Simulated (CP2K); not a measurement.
Consider pyridine at its PBE geometry (Å).

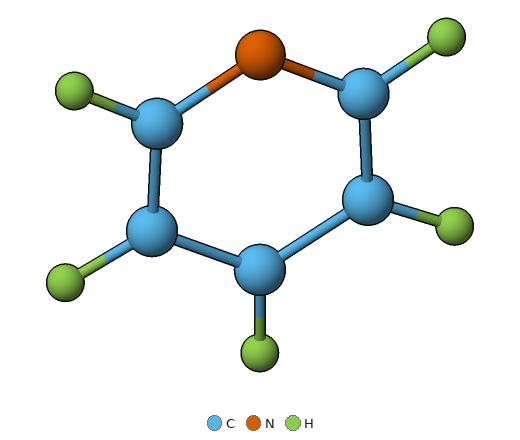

The molecule (carbon blue, nitrogen orange, hydrogen green).

```xyz
11

C    -0.3936    1.1315    0.0220
C    -1.2804    0.0696   -0.1658
C    -0.7717   -1.2325   -0.1859
N     0.5318   -1.5264   -0.0337
C     1.3719   -0.4916    0.1498
C     0.9627    0.8449    0.1857
H    -0.7529    2.1604    0.0416
H    -2.3485    0.2417   -0.2970
H    -1.4392   -2.0861   -0.3297
H     2.4264   -0.7502    0.2763
H     1.6935    1.6389    0.3367
```

Method: CP2K XAS_TDP, all-electron GAPW, PBEh(45%), aug-cc-pVDZ, TDA, GW2X-corrected core level, no relativity.

**Question.** Predict the bright core excitations at the N K edge.

Leading lines: N4 399.60 eV. The leading line of an atom is its first one with 35 % of the strongest within 2.5 eV of its lowest line over the strength cut. Core ionisation energies at this level: N4 405.41 eV.

The first six lines of each atom with a strength over 0.0015:

```tsv
atom	energy (eV)	states	strength, one atom	above the computed threshold
N4 (bonded to 2 C)	399.60	1	0.0512	
	404.67	1	0.0018	
	406.26	1	0.0050	yes
	406.66	1	0.0037	yes
	406.74	1	0.0033	yes
	407.02	1	0.0054	yes
```

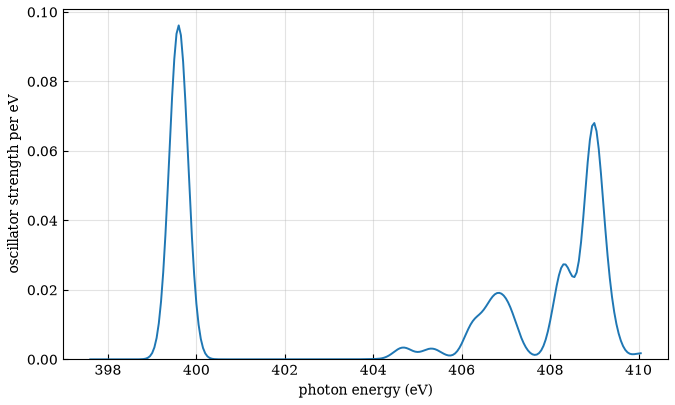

All atoms added, broadened by 0.5 eV.

Lines are vertical, at one geometry, with no vibrational structure. GW2X ionisation energies and lines can be off by 1 to 2 eV either way, and a good line position may hide errors that cancel. These values hold no scalar relativity, about 0.2 eV for N 1s. Rydberg lines, and the discretised continuum above threshold, depend on the basis and the box.

Measured cost: 13 s on 4 threads of Arm Neoverse V2, shared host (CP2K, core-level spectrum, PBEh(45%), all-electron, C5H5N, 11 atoms, basis aug-cc-pVDZ).

[Banner, clock and machine lines of the logs are left out without a mark of their own.]

[Logs are printed without paths, hosts, clocks, repeated set-up lines and the standing remarks that a program may print on its own settings, such as how far it seeks lower states.]

[Hosts, paths, dates, database ids (printed as entryN), source tags and the programs' standing remarks are cut or masked in the printed files.]
